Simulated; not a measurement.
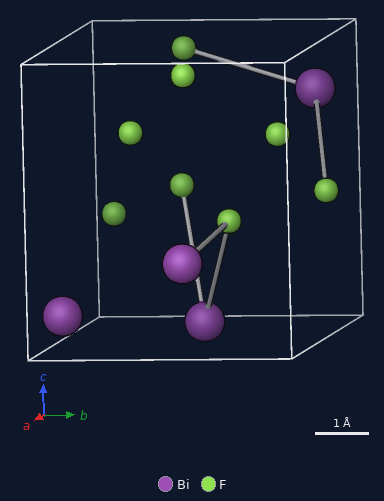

Starting frame of a dynamics run of an amorphous cell of composition BiF$_{2}$ (12 atoms in the cell). The picture is a ball-and-stick view of the simulation cell, seen slightly off an axis. Bonds to atoms that aren't drawn are left out.

The calculation used DFT, PAW plane waves, PBE.

Input file:
```yaml
crystal:
  lattice:
    - [6.89166, -1.272281, -0.105367]
    - [0.509379, 5.047943, 0.307475]
    - [0.734306, -0.360812, 5.78529]
  atoms:
    - { symbol: Bi, position: [0.910246, 0.566221, 0.306809] }
    - { symbol: Bi, position: [0.06154, 0.853174, 0.773011] }
    - { symbol: Bi, position: [0.357823, 0.494558, 0.030939] }
    - { symbol: Bi, position: [0.668941, 0.040989, 0.098059] }
    - { symbol: F, position: [0.220381, 0.382666, 0.472031] }
    - { symbol: F, position: [0.01036, 0.344229, 0.903809] }
    - { symbol: F, position: [0.535288, 0.644556, 0.395304] }
    - { symbol: F, position: [0.411486, 0.981815, 0.47837] }
    - { symbol: F, position: [0.582867, 0.849137, 0.694497] }
    - { symbol: F, position: [0.741408, 0.539315, 0.91806] }
    - { symbol: F, position: [0.610825, 0.299047, 0.706417] }
    - { symbol: F, position: [0.063151, 0.079745, 0.353897] }
kpoints:
  mp_grid: { grid: [2, 3, 3] }
magnetization:
  spin_polarized: false
scf:
  occupations: { method: fermi_dirac, width: 0.05 }
hamiltonian:
  pseudopotentials: { kind: paw }
  xc: pbe
basis:
  ecutwfc: 420
md:
  timestep: 1.5
  n_steps: 40
  ensemble: nve
  temperature: 100.0
  initial_velocities: maxwell_boltzmann
  seed: 423040
```

Command:
```bash
dft run input.yaml --threads 2 --pin off --max-ram 2560MiB --backend cpu --events-out ev --progress --plain --runs-dir out
```

Question: Predict how the run goes.

Answer: The mean temperature in the second half is 3965 K (standard deviation 162 K). It is well above the start because potential energy is released as heat. The potential energy in the second half lies on average 459 meV per atom below the first frame. Root-mean-square distances from the starting positions over the second half, with the common drift of all atoms taken out: F 0.86 Å, Bi 0.10 Å. The run lasts only 60 fs, too short to tell vibration from diffusion.

Along the run (each row but the first and the last is the mean over the interval that it begins):

| time (fs) | potential energy (meV/atom) | T (K) |
| --- | --- | --- |
| 0.0 | 0.0 | 100 |
| 7.5 | -171.1 | 1540 |
| 15.0 | -347.8 | 3030 |
| 22.5 | -463.7 | 4006 |
| 30.0 | -454.3 | 3929 |
| 37.5 | -436.9 | 3783 |
| 45.0 | -480.1 | 4144 |
| 52.5 | -465.2 | 4021 |
| 60.0 | -448.6 | 3883 |

The paths of the atoms:

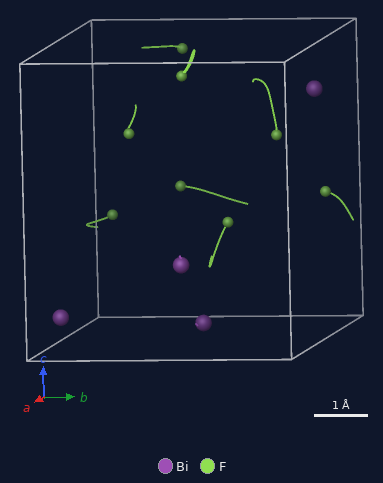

Limits of the set-up: the k-point mesh may be coarse for a cell with partly filled bands; the periodic images lie only 5.1 Å apart, so the values are limited by the cell's size.

Cost: 2.4 min on 2 threads of Intel(R) Xeon(R) Platinum 8488C (Sapphire Rapids) (shared host), peak memory 0.61 GiB.
